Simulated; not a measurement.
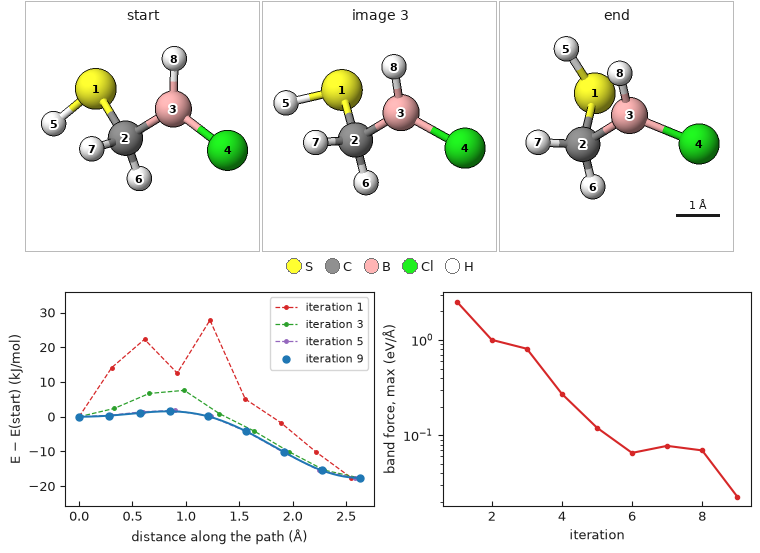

NEB run on CH4BClS. Images are numbered from 0 (start) to 8 (end). The plot follows the band through its iterations. The picture is a ball-and-stick view, seen from a free direction.

These are results of an electronic-structure code, RKS BLYP-D4/def2-SVP, not measurements. Set-up: 7 movable images; climbing image; force threshold 0.03 eV/Å; iteration limit 60; starting path through a guess of the saddle point.

Q: How did the profile develop, and is the result final?

A: The run is converged, with reservations. The band converged in 9 iterations. The largest component of the band force went from 2.5 to 0.023 eV/Å. The climbing image converged on the top of the path. Its vibrational analysis gives one imaginary mode (111i cm⁻¹), as a transition state must have. So low a barrier is close to what the force threshold can resolve. The first iteration put the highest image at 27.8 kJ/mol. The energy climbs by 1.6 kJ/mol to image 3 and then falls by 19.2 kJ/mol, so the end point sits at −17.6 kJ/mol.

The run took of the order of 2.2 core-minutes on a shared host.
